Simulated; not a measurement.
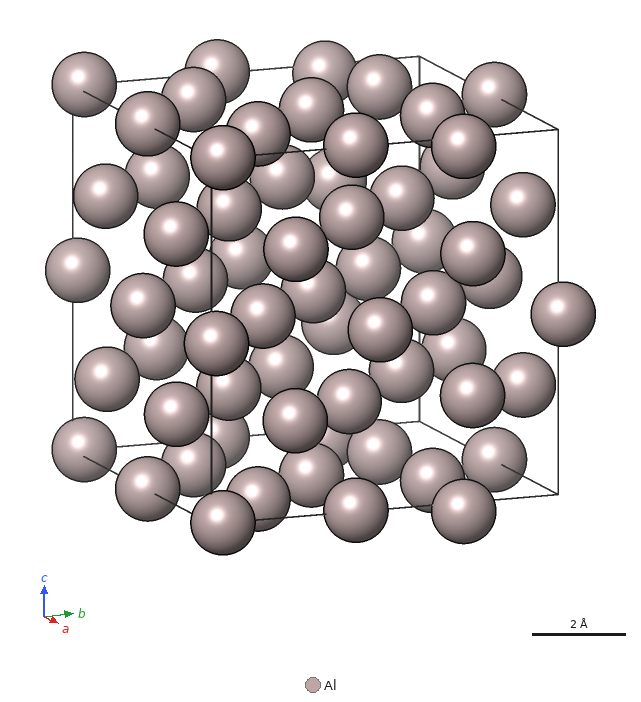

*The starting structure (spheres-only view of the cell of the calculation, seen slightly off an axis).*

Run report: Al, molecular dynamics (part 1 of 3)

The run: molecular dynamics of Al (defect cell, 33 atoms in the cell). Method and program: DFT LDA, scalar-relativistic, plane waves, PAW, PAW set soft_1, no spin polarisation.

One setting was made poor on purpose. It belongs to a series of runs on one base structure; here: dynamics from the start.

## Log
```
Warning: md: disabling space-group detection — thermal motion breaks the input geometry's symmetry, so no spatial operation reduces the k-mesh or symmetrises the density; time reversal is kept, so that k and −k are solved as one point where they differ and the mesh holds both, and exact exchange and, on two spinor components, a DFT+U term hold to it where the run has them: on two components no moment then forms, and a state that bears one, which a typed moment (crystal.atoms[].spin; refused beside efield: under a hybrid functional) reaches, can lie lower, under hf by electronvolts; crystal.symmetry.detect: false (a key that needs symmetry detection or time reversal refuses this as the deck is read) with time_reversal: false beside it drops time reversal too
Warning: [file] the record states the generating functional pbe (its physics header spells it `PBE`), which answers neither for hamiltonian.xc's functional nor for the lda family's — results may be inconsistent (PPs are generated against a specific XC)
Warning: scf.convergence.dr2_threshold = 1e-2 eV is looser than this run's default, which is 1e-7 eV or tighter. The error in the forces grows as the threshold's square root, so leave the key out unless less accurate forces are enough
band count auto-derived: 85 (N_el = 99.0; filled up to band 50; 83 by the electrons, moments and atoms)
Engine: dft, aarch64-unknown-linux-gnu
Pseudopotentials: kind: paw
Pseudopotential: Al, paw, valence charge 3, recommended cutoff 420 eV (normal), [file]
Functional definition: SPW92
  exchange = slater_x
  correlation = pw_c
Crystal: 33 atoms, lattice volume = 531.441 Å³
Basis set: ecut = 420 eV, 10395 PW (Γ)
Bands: 85, of which v1, the nominal top of the filled ones, is band 50 counted from 1 (49 counted from 0)
Symmetry: 1 space group operations
k-points: 8
Non-local potential: Al, projectors of the file, l = 0: 2, l = 1: 2, l = 2: 1
PAW form: soft (Blöchl's): semilocal exchange-correlation on the pseudo side does not see the compensation charge
PAW frozen core: Al, regenerated for the run's functional, and the local potential with it (the file was generated under x = pbe(κ = 0.804, μ = 0.2195149727645171), c = pbe(β = 0.06672455060314922))
PAW one-centre angular grid: Al, 110 points (default); XC on 64 Gauss nodes
Initial density: superposition of atomic densities (chi_scale 0.1, normalization cell)
Initial wavefunctions: pseudopotential atomic-orbital guess
Functional: x = slater, c = lda
SCF iter   1: F=—  HF=-16925.632476 eV  |F-HF|=—  |Δ(HF+E_count)|=         —  Δρ=2.25e-2  dr2=3.54e0  ethr=3.10e-3  ⟨swp⟩=8.0  Hψ=3270  notcnv=0
preconditioner: auto → Kerker (q_TF=auto, 2.062 Å⁻¹)  [metal: Δε(μ)=0.120 eV  Ē_g=6.981 eV  σ=0.150 eV  W_gap=0.20  n_scr=80 (ndim 8)  ℏωp=16.0 eV  f_vac=0.000  D(μ)=8.21/eV (n_scr^D=32)]
SCF iter   2: F=—  HF=-16924.236815 eV  |F-HF|=—  |Δ(HF+E_count)|=    1.40e0  Δρ=1.43e-2  dr2=1.31e0  ethr=3.10e-3  ⟨swp⟩=1.2  Hψ=786  notcnv=0
SCF iter   3: F=—  HF=-16923.524018 eV  |F-HF|=—  |Δ(HF+E_count)|=   7.13e-1  Δρ=1.54e-3  dr2=1.45e-2  ethr=1.32e-3  ⟨swp⟩=3.0  Hψ=1038  notcnv=0
SCF iter   4: F=-16923.515842 eV  HF=-16923.515937 eV  |F-HF|=9.44e-5  |Δ(HF+E_count)|=   8.08e-3  Δρ=1.48e-4  dr2=1.31e-4  ethr=1.01e-5  ⟨swp⟩=1.9  Hψ=1796  notcnv=0
SCF 1 converged in 4 iterations: F = -16923.515842 eV  dr2 = 1.31e-4
  greatest PAW one-centre occupation: 0.490 electrons in one spin orbital (limit 2), on the Al atom at site 32 (counted from 0), in its partial waves of l = 0
md step     0: t =     0.00 fs  T =   581.8 K  F+E_penalty+E_count = -16923.51584239 eV  E_kin = 2.481792 eV  (4 SCF iters)
Initial density: handed on by an earlier stage of this run
Initial wavefunctions: those handed on with the density
iter 1 solved again at ethr=1.41e-5 eV; its pass at ethr=3.10e-3 eV (dr2=1.40e-2 eV) is discarded
SCF iter   1: F=—  HF=-16923.502856 eV  |F-HF|=—  |Δ(HF+E_count)|=         —  Δρ=8.48e-4  dr2=1.43e-2  ethr=1.41e-5  ⟨swp⟩=1.0  Hψ=3218  notcnv=0
preconditioner: auto → Kerker (q_TF=auto, 2.062 Å⁻¹)  [metal: Δε(μ)=0.188 eV  Ē_g=6.970 eV  σ=0.150 eV  W_gap=0.29  n_scr=80 (ndim 8)  ℏωp=16.0 eV  f_vac=0.000  D(μ)=8.63/eV (n_scr^D=32)]
SCF iter   2: F=-16923.497105 eV  HF=-16923.500507 eV  |F-HF|=3.40e-3  |Δ(HF+E_count)|=   2.35e-3  Δρ=4.91e-4  dr2=4.29e-3  ethr=1.01e-5  ⟨swp⟩=2.0  Hψ=1748  notcnv=0
SCF 2 converged in 2 iterations: F = -16923.497105 eV  dr2 = 4.29e-3
md step     1: t =     2.00 fs  T =   558.1 K  F+E_penalty+E_count = -16923.49710540 eV  E_kin = 2.380430 eV  (2 SCF iters)
[... from here on the SCF iterations and repeated set-up lines of each step are left out, up to the last step ...]
SCF 3 converged in 3 iterations: F = -16923.451507 eV  dr2 = 3.49e-5
md step     2: t =     4.00 fs  T =   570.1 K  F+E_penalty+E_count = -16923.45150651 eV  E_kin = 2.431747 eV  (3 SCF iters)
SCF 4 converged in 2 iterations: F = -16923.370177 eV  dr2 = 4.68e-3
md step     3: t =     6.00 fs  T =   535.5 K  F+E_penalty+E_count = -16923.37017685 eV  E_kin = 2.284045 eV  (2 SCF iters)
SCF 5 converged in 3 iterations: F = -16923.270036 eV  dr2 = 3.90e-5
md step     4: t =     8.00 fs  T =   527.2 K  F+E_penalty+E_count = -16923.27003554 eV  E_kin = 2.248910 eV  (3 SCF iters)
md step     5: t =    10.00 fs  T =   501.0 K  F+E_penalty+E_count = -16923.15090233 eV  E_kin = 2.137070 eV  (2 SCF iters)
md step     6: t =    12.00 fs  T =   471.8 K  F+E_penalty+E_count = -16923.02207071 eV  E_kin = 2.012509 eV  (2 SCF iters)
md step     7: t =    14.00 fs  T =   451.2 K  F+E_penalty+E_count = -16922.88443269 eV  E_kin = 1.924668 eV  (2 SCF iters)
md step     8: t =    16.00 fs  T =   425.5 K  F+E_penalty+E_count = -16922.74009212 eV  E_kin = 1.815102 eV  (2 SCF iters)
md step     9: t =    18.00 fs  T =   411.4 K  F+E_penalty+E_count = -16922.59652813 eV  E_kin = 1.754683 eV  (2 SCF iters)
md step    10: t =    20.00 fs  T =   398.4 K  F+E_penalty+E_count = -16922.45207948 eV  E_kin = 1.699580 eV  (2 SCF iters)
md step    11: t =    22.00 fs  T =   407.7 K  F+E_penalty+E_count = -16922.31029374 eV  E_kin = 1.739163 eV  (2 SCF iters)
md step    12: t =    24.00 fs  T =   393.6 K  F+E_penalty+E_count = -16922.18038823 eV  E_kin = 1.679007 eV  (2 SCF iters)
md step    13: t =    26.00 fs  T =   369.5 K  F+E_penalty+E_count = -16922.06350382 eV  E_kin = 1.576259 eV  (2 SCF iters)
md step    14: t =    28.00 fs  T =   375.2 K  F+E_penalty+E_count = -16921.95843526 eV  E_kin = 1.600634 eV  (2 SCF iters)
md step    15: t =    30.00 fs  T =   378.9 K  F+E_penalty+E_count = -16921.86668791 eV  E_kin = 1.616402 eV  (2 SCF iters)
md step    16: t =    32.00 fs  T =   340.7 K  F+E_penalty+E_count = -16921.78758970 eV  E_kin = 1.453133 eV  (2 SCF iters)
md step    17: t =    34.00 fs  T =   327.7 K  F+E_penalty+E_count = -16921.71691438 eV  E_kin = 1.397779 eV  (2 SCF iters)
md step    18: t =    36.00 fs  T =   344.1 K  F+E_penalty+E_count = -16921.65338915 eV  E_kin = 1.467699 eV  (2 SCF iters)
md step    19: t =    38.00 fs  T =   356.4 K  F+E_penalty+E_count = -16921.59244027 eV  E_kin = 1.520322 eV  (2 SCF iters)
md step    20: t =    40.00 fs  T =   334.8 K  F+E_penalty+E_count = -16921.53617658 eV  E_kin = 1.428298 eV  (2 SCF iters)
md step    21: t =    42.00 fs  T =   335.9 K  F+E_penalty+E_count = -16921.49270105 eV  E_kin = 1.432661 eV  (2 SCF iters)
md step    22: t =    44.00 fs  T =   364.4 K  F+E_penalty+E_count = -16921.45755984 eV  E_kin = 1.554437 eV  (2 SCF iters)
md step    23: t =    46.00 fs  T =   373.5 K  F+E_penalty+E_count = -16921.42536542 eV  E_kin = 1.593318 eV  (2 SCF iters)
md step    24: t =    48.00 fs  T =   408.3 K  F+E_penalty+E_count = -16921.39883288 eV  E_kin = 1.741699 eV  (2 SCF iters)
md step    25: t =    50.00 fs  T =   381.7 K  F+E_penalty+E_count = -16921.37319833 eV  E_kin = 1.628115 eV  (2 SCF iters)
md step    26: t =    52.00 fs  T =   368.9 K  F+E_penalty+E_count = -16921.34767856 eV  E_kin = 1.573532 eV  (2 SCF iters)
md step    27: t =    54.00 fs  T =   365.1 K  F+E_penalty+E_count = -16921.32258216 eV  E_kin = 1.557378 eV  (2 SCF iters)
md step    28: t =    56.00 fs  T =   339.2 K  F+E_penalty+E_count = -16921.30107132 eV  E_kin = 1.446686 eV  (2 SCF iters)
md step    29: t =    58.00 fs  T =   370.5 K  F+E_penalty+E_count = -16921.29166408 eV  E_kin = 1.580393 eV  (2 SCF iters)
md step    30: t =    60.00 fs  T =   379.5 K  F+E_penalty+E_count = -16921.29459286 eV  E_kin = 1.618614 eV  (2 SCF iters)
md step    31: t =    62.00 fs  T =   417.1 K  F+E_penalty+E_count = -16921.32101083 eV  E_kin = 1.779073 eV  (3 SCF iters)
md step    32: t =    64.00 fs  T =   421.8 K  F+E_penalty+E_count = -16921.34894179 eV  E_kin = 1.799400 eV  (2 SCF iters)
md step    33: t =    66.00 fs  T =   427.9 K  F+E_penalty+E_count = -16921.37417349 eV  E_kin = 1.825264 eV  (2 SCF iters)
md step    34: t =    68.00 fs  T =   447.8 K  F+E_penalty+E_count = -16921.39622145 eV  E_kin = 1.909948 eV  (2 SCF iters)
md step    35: t =    70.00 fs  T =   455.0 K  F+E_penalty+E_count = -16921.41263787 eV  E_kin = 1.941050 eV  (2 SCF iters)
md step    36: t =    72.00 fs  T =   468.5 K  F+E_penalty+E_count = -16921.41855920 eV  E_kin = 1.998224 eV  (2 SCF iters)
md step    37: t =    74.00 fs  T =   440.2 K  F+E_penalty+E_count = -16921.41112089 eV  E_kin = 1.877796 eV  (2 SCF iters)
md step    38: t =    76.00 fs  T =   399.2 K  F+E_penalty+E_count = -16921.39328411 eV  E_kin = 1.703006 eV  (2 SCF iters)
md step    39: t =    78.00 fs  T =   422.3 K  F+E_penalty+E_count = -16921.37259358 eV  E_kin = 1.801354 eV  (2 SCF iters)
md step    40: t =    80.00 fs  T =   422.4 K  F+E_penalty+E_count = -16921.35535761 eV  E_kin = 1.801881 eV  (2 SCF iters)
md step    41: t =    82.00 fs  T =   421.9 K  F+E_penalty+E_count = -16921.34977168 eV  E_kin = 1.799472 eV  (2 SCF iters)
md step    42: t =    84.00 fs  T =   438.0 K  F+E_penalty+E_count = -16921.36055962 eV  E_kin = 1.868455 eV  (2 SCF iters)
md step    43: t =    86.00 fs  T =   498.4 K  F+E_penalty+E_count = -16921.37905852 eV  E_kin = 2.125974 eV  (2 SCF iters)
md step    44: t =    88.00 fs  T =   496.9 K  F+E_penalty+E_count = -16921.39803124 eV  E_kin = 2.119776 eV  (2 SCF iters)
md step    45: t =    90.00 fs  T =   512.7 K  F+E_penalty+E_count = -16921.41549154 eV  E_kin = 2.187141 eV  (2 SCF iters)
md step    46: t =    92.00 fs  T =   517.9 K  F+E_penalty+E_count = -16921.42168093 eV  E_kin = 2.209281 eV  (2 SCF iters)
md step    47: t =    94.00 fs  T =   523.4 K  F+E_penalty+E_count = -16921.41418621 eV  E_kin = 2.232815 eV  (2 SCF iters)
md step    48: t =    96.00 fs  T =   520.1 K  F+E_penalty+E_count = -16921.40335265 eV  E_kin = 2.218619 eV  (2 SCF iters)
md step    49: t =    98.00 fs  T =   516.4 K  F+E_penalty+E_count = -16921.39378602 eV  E_kin = 2.202641 eV  (2 SCF iters)
md step    50: t =   100.00 fs  T =   493.2 K  F+E_penalty+E_count = -16921.37103615 eV  E_kin = 2.103919 eV  (2 SCF iters)
md step    51: t =   102.00 fs  T =   480.2 K  F+E_penalty+E_count = -16921.34940975 eV  E_kin = 2.048473 eV  (3 SCF iters)
md step    52: t =   104.00 fs  T =   472.6 K  F+E_penalty+E_count = -16921.33192005 eV  E_kin = 2.015782 eV  (2 SCF iters)
md step    53: t =   106.00 fs  T =   481.1 K  F+E_penalty+E_count = -16921.32596002 eV  E_kin = 2.052181 eV  (2 SCF iters)
md step    54: t =   108.00 fs  T =   474.5 K  F+E_penalty+E_count = -16921.32783931 eV  E_kin = 2.023893 eV  (2 SCF iters)
md step    55: t =   110.00 fs  T =   487.2 K  F+E_penalty+E_count = -16921.33258829 eV  E_kin = 2.078385 eV  (2 SCF iters)
md step    56: t =   112.00 fs  T =   474.3 K  F+E_penalty+E_count = -16921.34199124 eV  E_kin = 2.023079 eV  (2 SCF iters)
md step    57: t =   114.00 fs  T =   486.8 K  F+E_penalty+E_count = -16921.35760153 eV  E_kin = 2.076438 eV  (2 SCF iters)
md step    58: t =   116.00 fs  T =   459.8 K  F+E_penalty+E_count = -16921.38494584 eV  E_kin = 1.961107 eV  (2 SCF iters)
md step    59: t =   118.00 fs  T =   468.8 K  F+E_penalty+E_count = -16921.42199162 eV  E_kin = 1.999578 eV  (2 SCF iters)
md step    60: t =   120.00 fs  T =   450.8 K  F+E_penalty+E_count = -16921.46372386 eV  E_kin = 1.922965 eV  (2 SCF iters)
md step    61: t =   122.00 fs  T =   481.4 K  F+E_penalty+E_count = -16921.51608603 eV  E_kin = 2.053649 eV  (2 SCF iters)
md step    62: t =   124.00 fs  T =   499.6 K  F+E_penalty+E_count = -16921.57692078 eV  E_kin = 2.130891 eV  (2 SCF iters)
md step    63: t =   126.00 fs  T =   545.5 K  F+E_penalty+E_count = -16921.64280146 eV  E_kin = 2.326799 eV  (2 SCF iters)
md step    64: t =   128.00 fs  T =   571.2 K  F+E_penalty+E_count = -16921.70812925 eV  E_kin = 2.436541 eV  (2 SCF iters)
md step    65: t =   130.00 fs  T =   547.8 K  F+E_penalty+E_count = -16921.75603393 eV  E_kin = 2.336619 eV  (2 SCF iters)
md step    66: t =   132.00 fs  T =   590.4 K  F+E_penalty+E_count = -16921.77726408 eV  E_kin = 2.518364 eV  (2 SCF iters)
md step    67: t =   134.00 fs  T =   605.1 K  F+E_penalty+E_count = -16921.77533815 eV  E_kin = 2.580918 eV  (2 SCF iters)
md step    68: t =   136.00 fs  T =   580.6 K  F+E_penalty+E_count = -16921.75625850 eV  E_kin = 2.476678 eV  (2 SCF iters)
md step    69: t =   138.00 fs  T =   576.4 K  F+E_penalty+E_count = -16921.73177505 eV  E_kin = 2.458495 eV  (2 SCF iters)
md step    70: t =   140.00 fs  T =   566.8 K  F+E_penalty+E_count = -16921.69465476 eV  E_kin = 2.417692 eV  (2 SCF iters)
md step    71: t =   142.00 fs  T =   574.3 K  F+E_penalty+E_count = -16921.65144594 eV  E_kin = 2.449719 eV  (3 SCF iters)
md step    72: t =   144.00 fs  T =   564.3 K  F+E_penalty+E_count = -16921.59750907 eV  E_kin = 2.406996 eV  (2 SCF iters)
md step    73: t =   146.00 fs  T =   521.0 K  F+E_penalty+E_count = -16921.54358575 eV  E_kin = 2.222308 eV  (2 SCF iters)
md step    74: t =   148.00 fs  T =   533.6 K  F+E_penalty+E_count = -16921.49722615 eV  E_kin = 2.276183 eV  (2 SCF iters)
md step    75: t =   150.00 fs  T =   543.7 K  F+E_penalty+E_count = -16921.46759731 eV  E_kin = 2.319182 eV  (2 SCF iters)
md step    76: t =   152.00 fs  T =   574.1 K  F+E_penalty+E_count = -16921.45529278 eV  E_kin = 2.448720 eV  (2 SCF iters)
md step    77: t =   154.00 fs  T =   589.6 K  F+E_penalty+E_count = -16921.44543265 eV  E_kin = 2.514948 eV  (2 SCF iters)
md step    78: t =   156.00 fs  T =   584.5 K  F+E_penalty+E_count = -16921.44012391 eV  E_kin = 2.493372 eV  (2 SCF iters)
md step    79: t =   158.00 fs  T =   587.9 K  F+E_penalty+E_count = -16921.44596730 eV  E_kin = 2.507923 eV  (2 SCF iters)
md step    80: t =   160.00 fs  T =   612.6 K  F+E_penalty+E_count = -16921.45000212 eV  E_kin = 2.613023 eV  (2 SCF iters)
md step    81: t =   162.00 fs  T =   600.5 K  F+E_penalty+E_count = -16921.45750704 eV  E_kin = 2.561538 eV  (3 SCF iters)
md step    82: t =   164.00 fs  T =   575.9 K  F+E_penalty+E_count = -16921.45672465 eV  E_kin = 2.456671 eV  (2 SCF iters)
```

Timing: the LDA dynamics run behind this (33 atoms in its input) needed 16 min (wall time) on 2 threads of Arm Neoverse V1, with a peak memory of 1.1 GiB. The command was `dft run input.yaml --threads 2 --pin off --max-ram 5120MiB --backend cpu --events-out ev --progress --plain --runs-dir out`. The host was shared, so the time is rough. The program was a development build.
